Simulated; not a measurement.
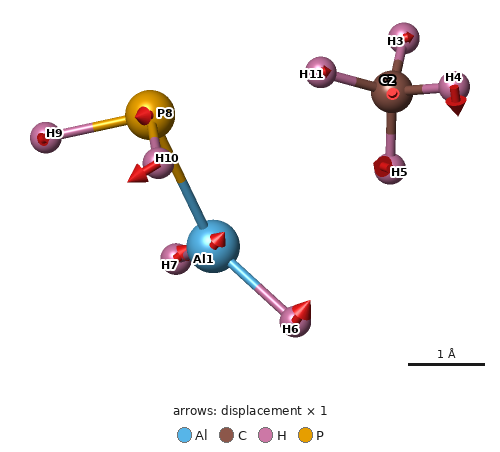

A relaxation of CH$_{8}$AlP. The starting structure is drawn; red arrows show the displacements, at their true length. The two geometries are superimposed by the best rigid fit.

A ball-and-stick model, seen at a tilt.

The run was meant to prepare an end point of a later path (reaction) calculation, from a guessed geometry; whether the relaxed structure still is that end point isn't judged here.

The calculation used RKS PBE0-D4/6-31G*.

Input file:
```yaml
crystal:
  periodic: [false, false, false]
  atoms:
    - { symbol: Al, position_ang: [0.010542, -0.680979, -0.287458] }
    - { symbol: C, position_ang: [-0.082668, 0.01968, 2.800441] }
    - { symbol: H, position_ang: [-0.926204, 0.326377, 3.42394] }
    - { symbol: H, position_ang: [0.829891, -0.034153, 3.398624] }
    - { symbol: H, position_ang: [0.059936, 0.76527, 2.006572] }
    - { symbol: H, position_ang: [1.449838, -0.003552, -0.319088] }
    - { symbol: H, position_ang: [-1.267309, 0.13787, -0.758589] }
    - { symbol: P, position_ang: [-0.281589, -2.815528, 0.502194] }
    - { symbol: H, position_ang: [-0.97008, -3.335775, -0.629521] }
    - { symbol: H, position_ang: [0.993789, -3.309907, 0.112038] }
    - { symbol: H, position_ang: [-0.297348, -0.981803, 2.386048] }
basis:
  gaussian: { orbitals: "6-31G*" }
hamiltonian:
  xc: pbe0
  dispersion: d4
relax:
  f_tol: 0.03
  max_steps: 50
output:
  orbitals: {}
```

Run as
```bash
dft run input.yaml --threads 1 --pin off --max-ram 2048MiB --backend cpu --events-out ev --progress --plain --runs-dir out
```

**What did the optimiser do to the structure, and how much energy did it gain?**

Over 12 accepted moves (13 points after the start) the energy falls by 0.087 eV. The largest force component goes from 0.59 to 0.019 eV/Å. The line search rejected the trial step at point 5 of the run, counted from 0. The atom that moves furthest after the best rigid fit is H10 (0.50 Å). Largest moves by element: H 0.50 Å, P 0.31 Å, Al 0.29 Å, C 0.16 Å. Among the contacts that change: Al1–C2 3.168 → 2.967 Å, Al1–P8 2.295 → 2.337 Å, C2–H11 1.105 → 1.098 Å.

Limits of the set-up: the start holds two separate molecules, 2.6 Å apart at their closest, whose relative position is a soft coordinate.

Cost: the PBE0-D4/6-31G* relaxation behind this (11 atoms in its input) took 57 s of wall time on one thread of Intel Xeon Platinum 8259CL (Skylake/Cascade Lake), with a peak memory of 0.16 GiB. The host was shared, so the time is rough. The program was a development build.
